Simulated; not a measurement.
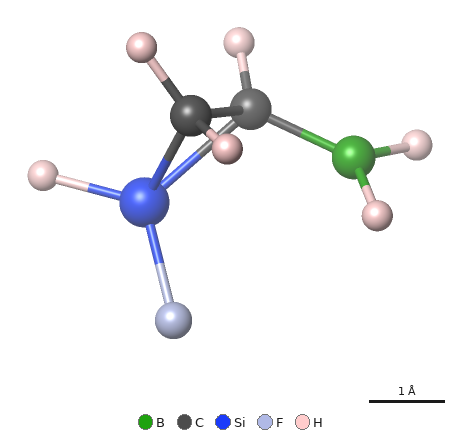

This is the input geometry for a relaxation of C$_{2}$H$_{6}$BFSi (coarse preliminary run). The picture is a ball-and-stick view, seen face on.

The start comes from a force field.

These are results of RKS PBE-D4/def2-SVP, not measurements.

Input
```yaml
crystal:
  periodic: [false, false, false]
  atoms:
    - {symbol: B, position_ang: [-1.003400, 1.120200, 0.686500]}
    - {symbol: C, position_ang: [-0.321100, -0.250800, 0.631500]}
    - {symbol: C, position_ang: [1.071700, -0.233400, 0.198300]}
    - {symbol: Si, position_ang: [0.012900, -0.866000, -1.137700]}
    - {symbol: F, position_ang: [-0.144200, 0.282000, -2.368000]}
    - {symbol: H, position_ang: [-2.098000, 1.279200, 1.212400]}
    - {symbol: H, position_ang: [-0.556900, 2.112200, 0.144200]}
    - {symbol: H, position_ang: [-0.569600, -1.022200, 1.347800]}
    - {symbol: H, position_ang: [1.553800, 0.776300, 0.034500]}
    - {symbol: H, position_ang: [1.723200, -1.023700, 0.713200]}
    - {symbol: H, position_ang: [0.397000, -2.230700, -1.442000]}
basis:
  gaussian: {orbitals: def2-SVP}
hamiltonian: {xc: pbe, dispersion: d4}
relax: {f_tol: 0.03, max_steps: 200}
```

Launched with:
```bash
dft run in.yaml --threads 4 --pin off --events-out ev --progress --plain --max-ram 10444MiB
```

### Where does the relaxation end?

The energy falls by 18.1 kcal/mol in 7 geometry steps. Largest force component: 4 eV/Å at the start, 0.023 eV/Å at the end. The atom that moves furthest after the best rigid fit is H11 (0.69 Å). Largest moves by element: H 0.69 Å, C 0.25 Å, Si 0.23 Å, B 0.16 Å, F 0.07 Å. Near-neighbour distances that change, for instance: C2–C3 1.459 → 1.561 Å, Si4–F5 1.690 → 1.634 Å, C3–H10 1.146 → 1.103 Å, Si4–H11 1.450 → 1.486 Å. Among the angles between lasting bonds that change: C3–Si4–H11 109.1° → 124.8°, B1–C2–Si4 113.6° → 99.0°, F5–Si4–H11 120.7° → 108.9°.

History of the run:

| step | E − E(0), kcal/mol | largest force component, eV/Å |
| --- | --- | --- |
| 0 | 0.00 | 3.9571 |
| 1 | -11.97 | 1.5070 |
| 2 | -15.92 | 0.8213 |
| 3 | -17.10 | 0.4869 |
| 4 | -17.87 | 0.1773 |
| 5 | -18.00 | 0.1159 |
| 6 | -18.10 | 0.0900 |
| 7 | -18.12 | 0.0227 |

The structure at the end:

```xyz
11

B    -1.0796    1.0377    0.5682
C    -0.1606   -0.1407    0.7899
C     1.3072   -0.2443    0.2693
Si    0.0972   -0.6708   -1.0416
F    -0.1491    0.3274   -2.3114
H    -2.2371    0.9720    0.9403
H    -0.6980    2.0262   -0.0372
H    -0.5121   -1.0034    1.3871
H     1.8307    0.7237    0.1719
H     1.9348   -1.0292    0.7239
H    -0.2680   -2.0555   -1.4398
```

The end point in the same view:

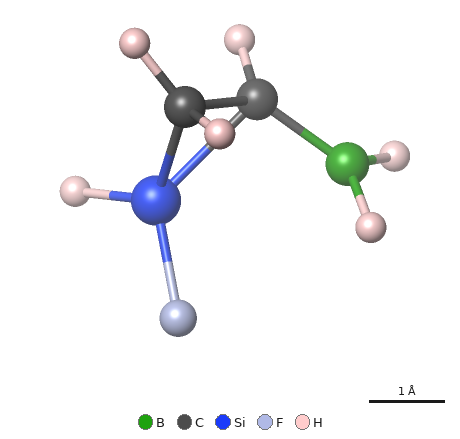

Timing: the run behind this (11 atoms in its input) took 16 s of wall time on 4 threads of Arm Neoverse N1. The host was shared with other jobs. The program was a development build.
